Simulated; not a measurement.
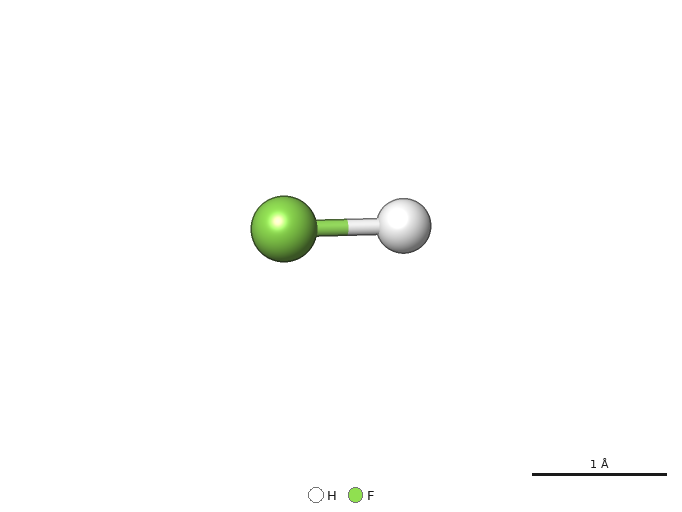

Rendered structure (ball-and-stick style).

The computed structure is the end point of a PBE0-D4/def2-TZVP optimisation.

Identify the structure.

It has 2 atoms: 1 hydrogen and 1 fluorine (HF). This geometry has C∞v symmetry.

Time and hardware: the PBE0-D4/def2-TZVP relaxation behind this (2 atoms in its input) needed 0.6 s of wall time on 4 threads of Arm Neoverse V1. The host was shared, so the time is rough. The program was a development build.
